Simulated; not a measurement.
**What a change does: single-point calculation on CH₅AlCl₂O**

System: CH₅AlCl₂O.
Method of the first run: RKS B2PLYP (frozen core)/def2-TZVPP.

The geometry comes from this level: PBE0-D4/def2-TZVP. Text and figures count atoms from 1; the logs count them from 0 in places.

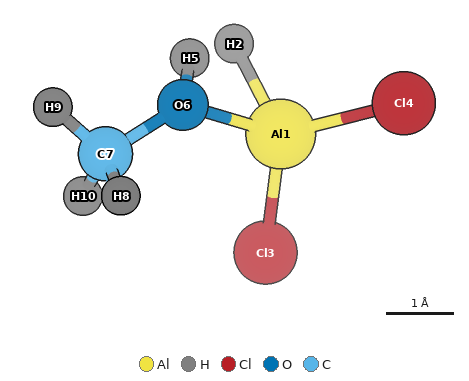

Fig. 1: The structure (ball-and-stick view, seen at a tilt; atoms are numbered from 1 in the order of the input). Sticks mark near contacts. Bond lengths as drawn: Al–Cl 2.08 to 2.09 Å, Al–H 1.75 Å, Al–O 1.80 Å, C–H 1.09 Å, C–O 1.42 Å and H–O 1.25 Å.

## Input file, the first run
```yaml
crystal:
  periodic: [false, false, false]
  atoms:
    - {symbol: Al, position_ang: [-1.371042, 0.381596, -0.187804]}
    - {symbol: H, position_ang: [-1.572164, -1.104734, 0.716096]}
    - {symbol: Cl, position_ang: [-1.368375, 0.018308, -2.249469]}
    - {symbol: Cl, position_ang: [-2.515600, 1.943428, 0.583323]}
    - {symbol: H, position_ang: [-0.563720, -0.846372, 0.817017]}
    - {symbol: O, position_ang: [0.232922, 0.084600, 0.576873]}
    - {symbol: C, position_ang: [1.533684, -0.091621, 0.035977]}
    - {symbol: H, position_ang: [1.953830, 0.887235, -0.201200]}
    - {symbol: H, position_ang: [2.164539, -0.575062, 0.782607]}
    - {symbol: H, position_ang: [1.506026, -0.697478, -0.873320]}
basis:
  gaussian: {orbitals: def2-TZVPP}
hamiltonian: {xc: {name: B2PLYP}}
```

Launched with:
```bash
dft run in.yaml --threads 8 --pin off --events-out ev --progress --plain --max-ram 19148MiB
```

Hardware: 8 threads of Arm Neoverse V1, 23 GiB of memory available, shared host.

## Output (the first run)
```
Functional definition: B2PLYP
  parameter a = 0.53
  parameter c = 0.27
  exchange = (1 - a)*b88_x + a*exact_x
  correlation = (1 - c)*lyp_c + c*(mp2_os + mp2_ss)
1524 factors; integrals over basis functions are off by at most 1.1e-3 eV
mean field evaluation 1: about -34789.4577 eV, gradient 4.3e1 eV
mean field evaluation 2: about -34789.5967 eV, gradient 4.3e1 eV
mean field evaluation 4: about -34793.0521 eV, gradient 6.6e0 eV
mean field evaluation 8: about -34793.1343 eV, gradient 4.0e-1 eV
mean field evaluation 16: about -34793.1346 eV, gradient 8.8e-5 eV
mean field -34793.13460607 eV, -1278.6241131395 hartree, gradient 6.7e-6 eV, S^2 0.000000; 0 other end points of the search recorded, 0 dependent functions left out
17 core orbitals not correlated: weight in the atoms' cores, before any rotation towards them, 1.000 or more for the frozen orbitals, at most 0.000 for the correlated occupied ones
reference -34793.13479362 eV, -1278.6241200317 hartree; 16, 16 occupied and 225, 225 virtual orbitals, 1524 factors
second order -29.70571365 eV of doubles, -0.00000000 eV of singles
Total energy: -34801.15533630 eV, -1278.9188695389 hartree
```

For the second run the input was changed thus:
```diff
-    - {symbol: Al, position_ang: [-1.371042, 0.381596, -0.187804]}
-    - {symbol: H, position_ang: [-1.572164, -1.104734, 0.716096]}
-    - {symbol: Cl, position_ang: [-1.368375, 0.018308, -2.249469]}
-    - {symbol: Cl, position_ang: [-2.515600, 1.943428, 0.583323]}
-    - {symbol: H, position_ang: [-0.563720, -0.846372, 0.817017]}
-    - {symbol: O, position_ang: [0.232922, 0.084600, 0.576873]}
-    - {symbol: C, position_ang: [1.533684, -0.091621, 0.035977]}
-    - {symbol: H, position_ang: [1.953830, 0.887235, -0.201200]}
-    - {symbol: H, position_ang: [2.164539, -0.575062, 0.782607]}
-    - {symbol: H, position_ang: [1.506026, -0.697478, -0.873320]}
+    - {symbol: Al, position_ang: [-1.557487, 0.104857, -0.129895]}
+    - {symbol: H, position_ang: [-2.521124, -0.826233, 0.697227]}
+    - {symbol: Cl, position_ang: [-1.278040, -0.383088, -2.183466]}
+    - {symbol: Cl, position_ang: [-1.468472, 2.181540, 0.281297]}
+    - {symbol: H, position_ang: [0.219421, -1.418462, 0.675542]}
+    - {symbol: O, position_ang: [0.155131, -0.460658, 0.590198]}
+    - {symbol: C, position_ang: [1.396793, 0.089739, 0.100118]}
+    - {symbol: H, position_ang: [1.268370, 1.169090, 0.104290]}
+    - {symbol: H, position_ang: [2.199156, -0.195540, 0.778708]}
+    - {symbol: H, position_ang: [1.586352, -0.261347, -0.913917]}
```

What does this change do to the results?

With the same method and basis, the second run lies 21.6 kcal/mol lower.

## Output (the second run)
```
Functional definition: B2PLYP
  parameter a = 0.53
  parameter c = 0.27
  exchange = (1 - a)*b88_x + a*exact_x
  correlation = (1 - c)*lyp_c + c*(mp2_os + mp2_ss)
1522 factors; integrals over basis functions are off by at most 1.1e-3 eV
mean field evaluation 1: about -34791.4276 eV, gradient 3.8e1 eV
mean field evaluation 2: about -34791.5598 eV, gradient 3.8e1 eV
mean field evaluation 4: about -34794.2304 eV, gradient 4.6e0 eV
mean field evaluation 8: about -34794.2725 eV, gradient 2.7e-1 eV
mean field evaluation 16: about -34794.2726 eV, gradient 6.1e-5 eV
mean field -34794.27264047 eV, -1278.6659351322 hartree, gradient 3.9e-6 eV, S^2 0.000000; 0 other end points of the search recorded, 0 dependent functions left out
17 core orbitals not correlated: weight in the atoms' cores, before any rotation towards them, 1.000 or more for the frozen orbitals, at most 0.000 for the correlated occupied ones
reference -34794.27282540 eV, -1278.6659419283 hartree; 16, 16 occupied and 225, 225 virtual orbitals, 1522 factors
second order -28.96133680 eV of doubles, -0.00000000 eV of singles
Total energy: -34802.09238634 eV, -1278.9533054924 hartree
```

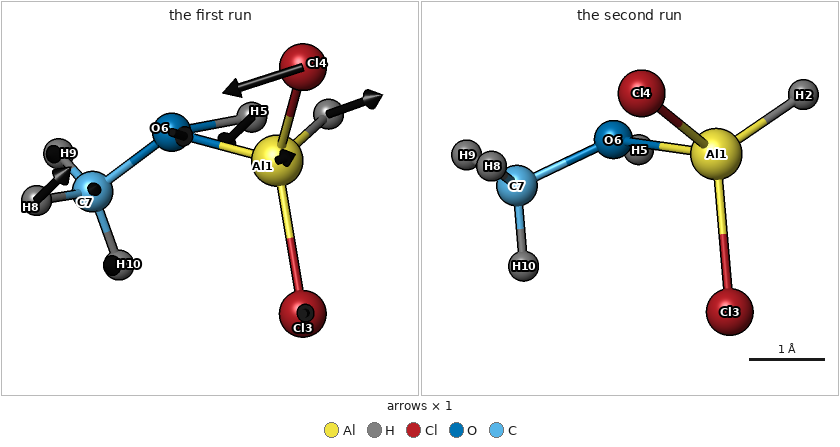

Fig. 2: The two input geometries at one scale (ball-and-stick view, seen at a tilt). The black arrows on the first give the shifts of the atoms after the best rigid fit, at true length. Cl4 moves most after the best rigid fit: 1.15 Å. Largest moves by element: Cl 1.15 Å, H 1.00 Å, O 0.57 Å, Al 0.32 Å, C 0.20 Å. Among the contacts that change: H5–O6 1.249 → 0.964 Å, Al1–H2 1.751 → 1.575 Å, Al1–O6 1.802 → 1.942 Å, Al1–Cl3 2.093 → 2.129 Å.

## The two runs side by side

| quantity | the first run | the second run |
| --- | --- | --- |
| outcome | converged | converged |
| total energy (hartree) | −1278.918870 | −1278.953305 |
| basis functions | 258 | 258 |
| wall time (shared host) | 4.3 s | 4.4 s |
